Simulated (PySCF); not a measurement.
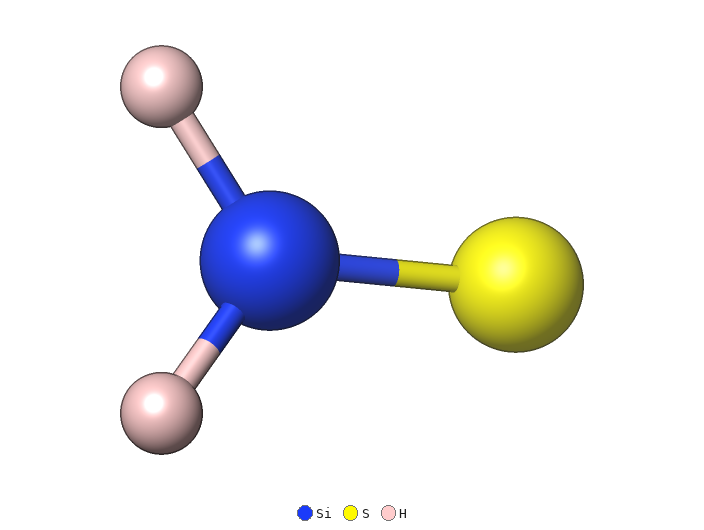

Every bond is drawn as one stick, whatever its order.

The computed structure is the end point of a PBE0-D4/def2-TZVP optimisation. No frequency run is at hand to confirm it as a minimum.

Identify the structure.

It has 4 atoms: 2 hydrogen, 1 sulfur and 1 silicon (H2SSi). The point group is C2v. All atoms lie on one plane. Coordination: 1 Si trigonal planar.

Run time: the PBE0-D4/def2-TZVP relaxation behind this (4 atoms in its input) needed 17 s (wall time) on 4 threads of Arm Neoverse V1. The host was shared with other jobs.
